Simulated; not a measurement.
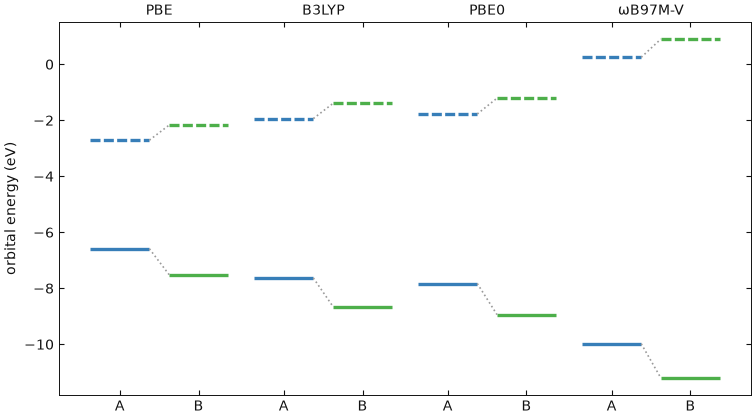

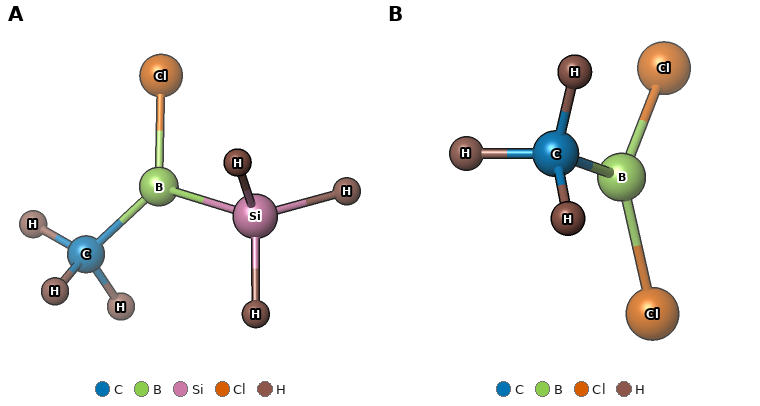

One change: A, CH₆BClSi (SMILES CB([SiH3])Cl), becomes B, CH₃BCl₂ (SMILES CB(Cl)Cl). SiH₃ on B is replaced by Cl. HOMO (solid) and LUMO (dashed) computed in def2-TZVPP at PBE0-D4/def2-TZVP geometries, both minima by their frequencies, gas phase. Empty levels above zero depend strongly on the basis.

### What does the change do to HOMO and LUMO?

PBE: the HOMO falls by 0.92 eV, the LUMO rises by 0.54 eV, and the separation goes from 3.88 to 5.34 eV. B3LYP: the HOMO falls by 1.02 eV, the LUMO rises by 0.54 eV, and the separation goes from 5.69 to 7.26 eV. PBE0: the HOMO falls by 1.11 eV, the LUMO rises by 0.56 eV, and the separation goes from 6.06 to 7.73 eV. ωB97M-V: the HOMO falls by 1.23 eV, the LUMO rises by 0.65 eV, and the separation goes from 10.23 to 12.11 eV.

### Do the functionals agree on the effect?

They agree on the direction for both levels; the HOMO shift lies between −1.23 and −0.92 eV and the LUMO shift between 0.54 and 0.65 eV, while the separations themselves differ by up to 6.8 eV between functionals.
